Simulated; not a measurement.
# A correction line for B3LYP-D4/def2-TZVPP: dipole moment

The dipole moment in D of 6 fluorocarbon molecules: x at B3LYP-D4/def2-TZVPP, y as measured (NIST CCCBDB). Shapes, held fixed at every level: PBE0-D4/def2-TZVP. Programs: an electronic-structure code.

| molecule | x (D) | y (D) |
| --- | --- | --- |
| C2H2F2 (vinylidene fluoride) | 1.17 | 1.38 |
| C2HF3 (trifluoroethylene) | 1.23 | 1.40 |
| CHF3 (trifluoromethane) | 1.57 | 1.65 |
| CH2F2 (difluoromethane) | 1.87 | 1.97 |
| C2H4F2 (1,1-difluoroethane) | 2.20 | ? |
| C2H3F3 (1,1,1-trifluoroethane) | 2.29 | 2.32 |

Fit y = c + s·x to the known rows and predict y for C2H4F2.


1. Means of the 5 rows: x = 1.6260, y = 1.744.
2. Σ(Δx)² = 0.86832, Σ(Δx·Δy) = 0.74508, so the slope is 0.74508/0.86832 = 0.85807.
3. Intercept: 1.744 − (0.85807) × 1.6260 = 0.349. The largest residual of the fit is 0.046.
4. C2H4F2: 0.349 + 0.85807 × 2.20 = 2.24 D.

The measured value is 2.27 D, so the prediction is off by -0.03 D, within the largest residual. Uncorrected, B3LYP-D4/def2-TZVPP misses it by -0.07 D, and the other rows by 0.12 on average. The line removes about 60 % of this miss. Left out in turn, the other rows are missed by 0.03 D on average, so much of the error is systematic among these molecules. The tabulated value of C2HF3 is in doubt (older tables, estimates, or at odds with other calculations) and kept here.

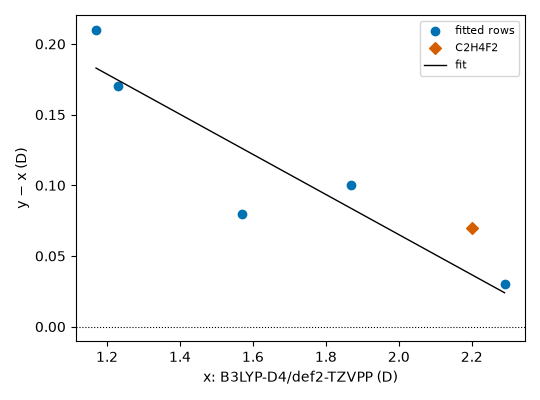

The correction y − x against x, with the fitted line and the withheld molecule.

Timing: 6 timed runs behind this (B3LYP-D4/def2-TZVPP single point; inputs of 5 to 8 atoms) needed 0.65 to 3.7 s of wall time each (median 1.9 s), on 2 to 4 threads of Arm Neoverse V2 (where recorded). Some hosts were shared, so the times are rough. The program was a development build.
